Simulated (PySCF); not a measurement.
**NaI (Sodium Iodide): HF/3-21G**

What is the vertical ionisation energy of NaI (Sodium Iodide) at HF/3-21G? 

Program for the calculation: PySCF 2.14.0.

5 further runs of the same task are left out: 5 set aside as unsound or not needed.

**1. The structure to begin with**

NaI has 2 atoms, charge 0, and is taken as a singlet. SMILES: `[Na][I]`. The shape comes from GFN2-xTB, which is rough for such elements, and wasn't checked as a minimum.

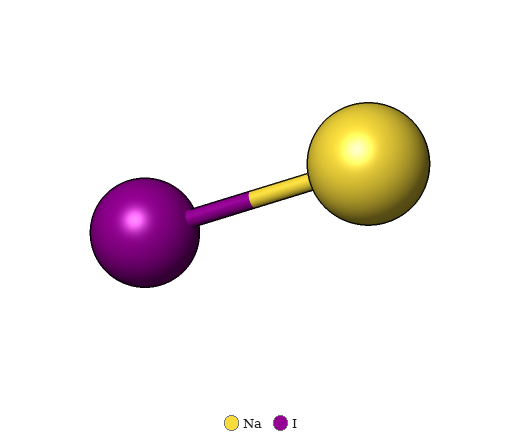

The structure, seen from a chosen angle (sodium yellow, iodine purple).

**2. A single-point energy at HF/3-21G**

calc.py reads:

```python
# Sodium Iodide
from pyscf import gto, scf

molecule = gto.M(
    atom='Na 0.000000 0.000000 0.000000; I 0.000000 0.000000 2.803120',
    max_memory=1860,
    basis='3-21g',
    verbose=3,
)

mf = scf.RHF(molecule)
mf.conv_tol = 1e-10
mf.kernel()
if not mf.converged:
    mf = mf.newton().run(mf.mo_coeff, mf.mo_occ)

e_final = mf.e_tot
print('E = %.10f Eh' % e_final)
```

Launch:

```console
$ OMP_NUM_THREADS=1 python calc.py
```

Log:

```text
converged SCF energy = -7048.2458912265
E = -7048.2458912265 Eh
```

It took 0.65 s on 1 thread of Arm Neoverse V2, shared host; peak memory 0.13 GiB.

**3. The doublet cation**

calc.py reads:

```python
from pyscf import gto

molecule = gto.Mole()
molecule.atom = '''
Na     0.000000     0.000000     0.000000
I      0.000000     0.000000     5.297129
'''
molecule.basis = '3-21g'
molecule.charge = 1
molecule.max_memory = 1860
molecule.unit = 'bohr'
molecule.spin = 1
molecule.verbose = 3
molecule.build()

calc0 = molecule.UHF()
calc0.conv_tol = 1e-10
calc0.kernel()
if not calc0.converged:
    calc0 = calc0.newton().run(calc0.mo_coeff, calc0.mo_occ)

energy = calc0.e_tot
print(f'total energy: {energy:.8f} hartree')
```

Launch:

```console
$ OMP_NUM_THREADS=1 python calc.py
```

Log:

```text
converged SCF energy = -7047.9837941249  <S^2> = 0.75073519  2S+1 = 2.0007351
total energy: -7047.98379412 hartree
```

Wall time 0.72 s (1 thread of Arm Neoverse V2, shared host); peak memory 0.13 GiB.

**4. Outcome**

Level: HF/3-21G.

| quantity | value |
| --- | --- |
| singlet NaI: total energy | -7048.24589 Eh |
| singlet NaI: dipole moment | 10.40 D |
| singlet NaI: HOMO energy | -7.96 eV |
| singlet NaI: LUMO energy | -0.61 eV |
| singlet NaI: HOMO–LUMO gap | 7.36 eV |
| doublet cation: total energy | -7047.98379 Eh |
| doublet cation: HOMO energy (highest over α and β) | -14.99 eV |
| doublet cation: LUMO energy (lowest over α and β) | -6.45 eV |
| doublet cation: ⟨S²⟩ | 0.751 |
| vertical ionisation energy (to the doublet cation) | 7.132 eV |

What this shows: Removing an electron at fixed nuclei costs 7.13 eV (688 kJ/mol). The negative HOMO energy of the first species, 7.96 eV, lies 0.83 eV above that difference. Relativity is left out (singlet NaI) although the molecule holds a heavy atom. Relativity is left out (doublet cation) although the molecule holds a heavy atom.
